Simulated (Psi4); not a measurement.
# [C2H3O2]+ (SMILES COC#[O+]): wB97M-V/def2-SVPD

What is the vertical electron affinity of [C2H3O2]+ at wB97M-V/def2-SVPD? 

The calculation is run with Psi4 1.11.

1 further run of the same task is left out (it didn't finish).

**1. Starting point**

[C2H3O2]+: 7 atoms, total charge +1, spin state singlet. SMILES: `COC#[O+]`. The shape is that of a GFN2-xTB optimisation.

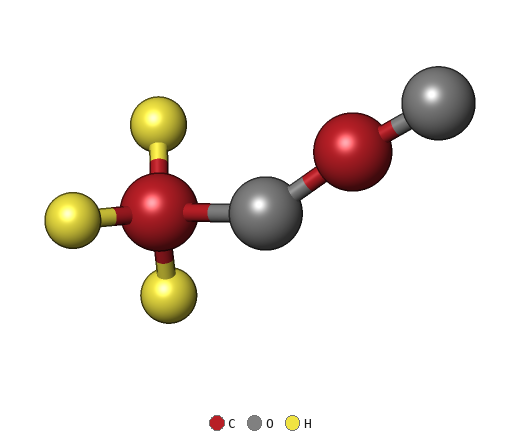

Viewed from a chosen angle; carbon red, oxygen grey, hydrogen yellow.

**2. The energy at wB97M-V/def2-SVPD**

Contents of input.dat:

```
memory 1600 MB

molecule {
  1 1
  C     -0.466520     0.700800    -0.373590
  O     -0.124590    -0.465310     0.413530
  C      0.765360    -1.200910     0.653020
  O      1.525640    -1.966230     0.965250
  H     -1.320410     0.427560    -0.998530
  H     -0.759500     1.488210     0.325360
  H      0.380020     1.015880    -0.985040
  symmetry c1
  no_reorient
  no_com
}

set {
  reference            rks
  puream               true
  e_convergence        1e-09
  d_convergence        1e-08
  scf_type             pk
  dft_radial_points    99
  dft_spherical_points 590
}

e_tot, wfn = energy("wb97m-v/def2-SVPD", return_wfn=True)
```

Command:

```bash
$ psi4 -n 1 input.dat output.dat
```

output.dat:

```text
[...]
  Running in c1 symmetry.
[...]
  Nuclear repulsion =  113.247820111807059
[...]
  Multiplicity = 1
[...]
  Nalpha       = 15
  Nbeta        = 15
[...]
    Number of basis functions: 110
[...]
   @RKS iter   1:  -227.76386015366296   -1.46226e-02   4.87290e-03 ADIIS/DIIS
[...]
   @RKS iter  12:  -227.88419008848629   -2.58638e-12   2.88778e-09 DIIS
[...]
    Orbital Energies [Eh]
    ---------------------
    Doubly Occupied:
       1A    -19.749915     2A    -19.708448     3A    -10.848421
       4A    -10.679107     5A     -1.594772     6A     -1.541913
       7A     -1.184536     8A     -0.957483     9A     -0.936477
      10A     -0.930392    11A     -0.903723    12A     -0.809688
      13A     -0.806774    14A     -0.734853    15A     -0.718604
[...]
  @RKS Final Energy:  -227.88419008848629
   => Energetics <=
    Nuclear Repulsion Energy =            113.2478201118070587
    One-Electron Energy =                -525.1520196336614390
    Two-Electron Energy =                 204.5319838265032217
    DFT Exchange-Correlation Energy =     -20.6351379986200882
    Empirical Dispersion Energy =           0.0000000000000000
    VV10 Nonlocal Energy =                  0.1231636054849388
    Total Energy =                       -227.8841900884862923
[...]
 Multipole Moments:
 ------------------------------------------------------------------------------------
     Multipole            Electronic (a.u.)      Nuclear  (a.u.)        Total (a.u.)
 ------------------------------------------------------------------------------------
 L = 1.  Multiply by 2.5417464519 to convert [e a0] to [Debye]
 Dipole X            :        -21.1288450           21.3568343            0.2279893
 Dipole Y            :         36.5673800          -36.8899673           -0.3225873
 Dipole Z            :        -20.7119504           20.8788470            0.1668966
 Magnitude           :                                                    0.4288311
[...]
```

It took 4.3 min on 1 thread of Intel Xeon Platinum 8259CL at 2.50GHz (Skylake/Cascade Lake), shared host; peak memory 0.69 GiB.

**3. Doublet neutral C2H3O2 at the same level**

Contents of job.inp:

```
memory 1600 MB

molecule geom {
  0 2
  C     -0.466520     0.700800    -0.373590
  O     -0.124590    -0.465310     0.413530
  C      0.765360    -1.200910     0.653020
  O      1.525640    -1.966230     0.965250
  H     -1.320410     0.427560    -0.998530
  H     -0.759500     1.488210     0.325360
  H      0.380020     1.015880    -0.985040
  symmetry c1
  no_reorient
  no_com
}

set globals {
  reference uks
  puream true
  e_convergence 1e-09
  d_convergence 1e-08
  scf_type pk
  dft_radial_points 99
  dft_spherical_points 590
  maxiter 200
}

e_tot = energy('wb97m-v/def2-SVPD')
print_variables()
```

Command:

```bash
$ psi4 -n 1 job.inp job.out
```

job.out:

```text
[...]
  Running in c1 symmetry.
[...]
  Nuclear repulsion =  113.247820111807059
[...]
  Multiplicity = 2
[...]
  Nalpha       = 16
  Nbeta        = 15
[...]
    Number of basis functions: 110
[...]
   @UKS iter   1:  -227.90428095445213   -1.55043e-01   5.27670e-03 ADIIS/DIIS
[...]
   @UKS iter  20:  -228.05488292804503   -2.01226e-11   8.11014e-09 DIIS
[...]
   @S^2 Observed:                7.517655622E-01
[...]
    Orbital Energies [Eh]
    ---------------------
    Alpha Occupied:
       1A    -19.463112     2A    -19.387762     3A    -10.500738
       4A    -10.462401     5A     -1.306452     6A     -1.239327
       7A     -0.934146     8A     -0.726605     9A     -0.665867
      10A     -0.662266    11A     -0.620209    12A     -0.563968
      13A     -0.562566    14A     -0.494922    15A     -0.467319
      16A     -0.160471
    Alpha Virtual:
      17A      0.057949    18A      0.064179    19A      0.109583
      20A      0.114855    21A      0.124199    22A      0.144348
      23A      0.154265    24A      0.157931    25A      0.170204
[...]
  @UKS Final Energy:  -228.05488292804503
   => Energetics <=
    Nuclear Repulsion Energy =            113.2478201118070587
    One-Electron Energy =                -533.4754730988105393
    Two-Electron Energy =                 212.8450920549890668
    DFT Exchange-Correlation Energy =     -20.7977480921330482
    Empirical Dispersion Energy =           0.0000000000000000
    VV10 Nonlocal Energy =                  0.1254260961024251
    Total Energy =                       -228.0548829280450320
[...]
 Multipole Moments:
 ------------------------------------------------------------------------------------
     Multipole            Electronic (a.u.)      Nuclear  (a.u.)        Total (a.u.)
 ------------------------------------------------------------------------------------
 L = 1.  Multiply by 2.5417464519 to convert [e a0] to [Debye]
 Dipole X            :        -22.4089645           21.3568343           -1.0521302
 Dipole Y            :         37.9798485          -36.8899673            1.0898811
 Dipole Z            :        -21.3321758           20.8788470           -0.4533288
 Magnitude           :                                                    1.5812419
[...]
```

Wall time 7.8 min (1 thread of Intel Xeon Platinum 8259CL at 2.50GHz (Skylake/Cascade Lake), shared host); peak memory 0.69 GiB.

**4. What came out**

Level: wB97M-V/def2-SVPD.

```
                                                  quantity          value
                           singlet [C2H3O2]+: total energy  -227.88419 Eh
                            singlet [C2H3O2]+: HOMO energy      -19.55 eV
                            singlet [C2H3O2]+: LUMO energy       -5.03 eV
                          singlet [C2H3O2]+: HOMO–LUMO gap       14.53 eV
                      doublet neutral C2H3O2: total energy  -228.05488 Eh
                     doublet neutral C2H3O2: dipole moment         4.02 D
doublet neutral C2H3O2: HOMO energy (highest over α and β)       -4.37 eV
 doublet neutral C2H3O2: LUMO energy (lowest over α and β)        0.95 eV
                              doublet neutral C2H3O2: ⟨S²⟩          0.752
       vertical electron affinity (to the doublet neutral)       4.645 eV
```

At fixed nuclei the extra electron is bound by 4.64 eV (107 kcal/mol).
